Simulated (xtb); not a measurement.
# GFN1-xTB run of C3H7BrSi (SMILES [SiH3]C/C=C\Br)

Aim: the vertical singlet–triplet gap of C3H7BrSi at GFN1-xTB, from 2 runs. 

The calculation is run with xtb 6.7.1.

15 further runs of the same task are left out: 15 set aside as unsound or not needed.

## 1. The system as given

C3H7BrSi: 12 atoms, total charge 0, spin state singlet. SMILES: `[SiH3]C/C=C\Br`. Geometry: relaxed at GFN2-xTB. This is one conformer, not always the lowest.

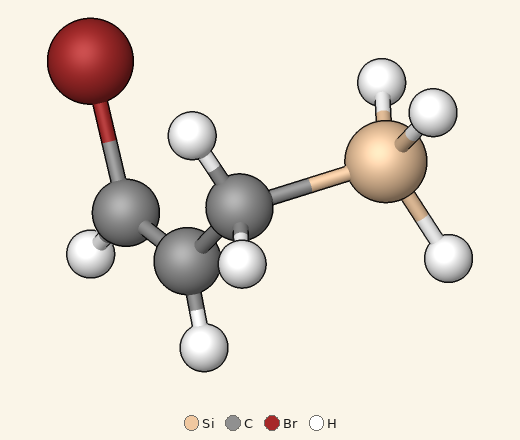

The structure, seen from a chosen angle (silicon light orange, carbon grey, bromine red, hydrogen white).

## 2. Energy and gradient at GFN1-xTB

The input, struc.tmol:

```
$coord
     -2.695826597607      0.235365388822      1.883905768162  si
      0.897430936585      0.149855281683      1.407732579279  c
      1.562746813282      0.926759486039     -1.191207759919  c
      1.881316843371     -0.591673249620     -3.154160771874  c
      1.587010896722     -4.160043090751     -2.934102164661  br
     -3.882631295656     -1.526634147040      0.121868437777  h
     -3.203614904556     -0.472129174977      4.505900766080  h
     -3.573963430460      2.811402247389      1.378063879122  h
      1.567981354647     -1.762604248222      1.779233838119  h
      1.792518612775      1.411644312357      2.766691327281  h
      1.740135404600      2.937333596335     -1.527900263544  h
      2.326876469035      0.040723597986     -5.036044533083  h
$end
```

On the command line:

```sh
$ xtb --gfn 1 --json --grad -P 1 -- struc.tmol > struc.out
```

Log:

```text
* xtb version 6.7.1
[...]
          :  # basis functions                  46          :
[...]
          :  # electrons                        30          :
[...]
          :  Hamiltonian                  GFN1-xTB          :
[...]
          :  net charge                          0          :
          :  unpaired electrons                  0          :
[...]
   *** convergence criteria satisfied after 11 iterations ***
[...]
         ::                     SUMMARY                     ::
         :::::::::::::::::::::::::::::::::::::::::::::::::::::
         :: total energy             -15.819506080322 Eh    ::
         :: gradient norm              0.025499330890 Eh/a0 ::
         :: HOMO-LUMO gap              4.163531609253 eV    ::
         ::.................................................::
         :: SCC energy               -15.998124538562 Eh    ::
         :: -> electrostatic           0.005586032509 Eh    ::
         :: repulsion energy           0.183700743229 Eh    ::
         :: dispersion energy         -0.005082284989 Eh    ::
         :: halogen bond corr.         0.000000000000 Eh    ::
         :: add. restraining           0.000000000000 Eh    ::
         :: total charge               0.000000000000 e     ::
         :::::::::::::::::::::::::::::::::::::::::::::::::::::
[...]
        15        2.0000           -0.4037727             -10.9872 (HOMO)
        16                         -0.2507657              -6.8237 (LUMO)
[...]
     #   Z sym  total        # sym  WBO       # sym  WBO       # sym  WBO
 ---------------------------------------------------------------------------
     1  14 si   4.063 --     2 c    1.002     6 h    0.936     8 h    0.936
                             7 h    0.934
     2   6 c    3.963 --     3 c    1.019     1 si   1.002    10 h    0.920
                             9 h    0.919
     3   6 c    3.994 --     4 c    1.862     2 c    1.019    11 h    0.957
     4   6 c    3.958 --     3 c    1.862     5 br   1.009    12 h    0.982
     5  35 br   1.169 --     4 c    1.009
     6   1 h    0.992 --     1 si   0.936
     7   1 h    0.990 --     1 si   0.934
     8   1 h    0.990 --     1 si   0.936
     9   1 h    1.011 --     2 c    0.919
    10   1 h    1.002 --     2 c    0.920
    11   1 h    1.003 --     3 c    0.957
[...]
          | TOTAL ENERGY              -15.819506080322 Eh   |
          | GRADIENT NORM               0.025499330890 Eh/α |
          | HOMO-LUMO GAP               4.163531609253 eV   |
           -------------------------------------------------
[...]
```

Standard error:

```text
normal termination of xtb
```

Run time: 0.052 s. Hardware: 1 thread of Intel Xeon Platinum 8259CL at 2.50GHz (Skylake/Cascade Lake), shared host.

## 3. The triplet

The input, xcontrol:

```
$chrg 0
$spin 2
$end
```

The input, coord:

```
$coord
     -2.695826597607      0.235365388822      1.883905768162  si
      0.897430936585      0.149855281683      1.407732579279  c
      1.562746813282      0.926759486039     -1.191207759919  c
      1.881316843371     -0.591673249620     -3.154160771874  c
      1.587010896722     -4.160043090751     -2.934102164661  br
     -3.882631295656     -1.526634147040      0.121868437777  h
     -3.203614904556     -0.472129174977      4.505900766080  h
     -3.573963430460      2.811402247389      1.378063879122  h
      1.567981354647     -1.762604248222      1.779233838119  h
      1.792518612775      1.411644312357      2.766691327281  h
      1.740135404600      2.937333596335     -1.527900263544  h
      2.326876469035      0.040723597986     -5.036044533083  h
$end
```

On the command line:

```sh
$ xtb --grad --gfn 1 --input xcontrol -- coord > out.txt 2> xtb.err
```

Log:

```text
* xtb version 6.7.1
[...]
          :  # basis functions                  46          :
[...]
          :  # electrons                        30          :
[...]
          :  Hamiltonian                  GFN1-xTB          :
[...]
          :  net charge                          0          :
          :  unpaired electrons                  2          :
[...]
   *** convergence criteria satisfied after 16 iterations ***
[...]
         ::                     SUMMARY                     ::
         :::::::::::::::::::::::::::::::::::::::::::::::::::::
         :: total energy             -15.662698490267 Eh    ::
         :: gradient norm              0.224387454534 Eh/a0 ::
         :: HOMO-LUMO gap              0.335887314722 eV    ::
         ::.................................................::
         :: SCC energy               -15.841316948507 Eh    ::
         :: -> electrostatic           0.003997431131 Eh    ::
         :: repulsion energy           0.183700743229 Eh    ::
         :: dispersion energy         -0.005082284989 Eh    ::
         :: halogen bond corr.         0.000000000000 Eh    ::
         :: add. restraining           0.000000000000 Eh    ::
         :: total charge              -0.000000000000 e     ::
         :::::::::::::::::::::::::::::::::::::::::::::::::::::
[...]
        16        0.9985           -0.2452109              -6.6725 (HOMO)
        17        0.0015           -0.2328673              -6.3366 (LUMO)
[...]
     #   Z sym  total        # sym  WBO       # sym  WBO       # sym  WBO
 ---------------------------------------------------------------------------
     1  14 si   4.132 --     8 h    0.932     6 h    0.931     7 h    0.928
                             2 c    0.878     3 c    0.244
     2   6 c    3.974 --     3 c    1.134     9 h    0.916    10 h    0.916
                             1 si   0.878
     3   6 c    3.595 --     4 c    1.141     2 c    1.134    11 h    0.954
                             1 si   0.244
     4   6 c    3.549 --     5 br   1.331     3 c    1.141    12 h    0.980
     5  35 br   1.574 --     4 c    1.331
     6   1 h    0.992 --     1 si   0.931
     7   1 h    0.990 --     1 si   0.928
     8   1 h    0.990 --     1 si   0.932
     9   1 h    1.020 --     2 c    0.916
    10   1 h    1.018 --     2 c    0.916
[...]
          | TOTAL ENERGY              -15.662698490267 Eh   |
          | GRADIENT NORM               0.224387454534 Eh/α |
          | HOMO-LUMO GAP               0.335887314722 eV   |
           -------------------------------------------------
[...]
```

Standard error:

```text
normal termination of xtb
```

Run time: 0.06 s. Hardware: 1 thread of Intel Xeon Platinum 8259CL at 2.50GHz (Skylake/Cascade Lake), shared host.

## 4. Outcome

Level: GFN1-xTB.

| quantity | value |
| --- | --- |
| singlet: total energy | -15.81951 Eh |
| singlet: dipole moment | 1.75 D |
| singlet: HOMO energy | -10.99 eV |
| singlet: LUMO energy | -6.82 eV |
| singlet: HOMO–LUMO gap | 4.16 eV |
| singlet: dispersion energy | -13.34 kJ/mol |
| singlet: largest force on an atom | 0.813 eV/Å |
| triplet: total energy | -15.66270 Eh |
| triplet: dipole moment | 1.12 D |
| triplet: HOMO energy (partly filled) | -6.67 eV |
| triplet: LUMO energy | -6.34 eV |
| triplet: dispersion energy | -13.34 kJ/mol |
| triplet: largest force on an atom | 8.405 eV/Å |
| vertical energy of the triplet above the singlet | 4.267 eV |

What this shows: The method runs without spin polarisation, so open shells lack the exchange term that lowers high spin: such gaps come out too high and can have the wrong sign. The largest force (singlet) is 0.81 eV/Å: the shape isn't a stationary point for this species at this level. At this shape the triplet lies 4.27 eV (98 kcal/mol) above the singlet. Mulliken charges (singlet) run from -0.14 on C2 to +0.25 on Si1. Mulliken charges (triplet) run from -0.09 on C3 to +0.24 on Si1.
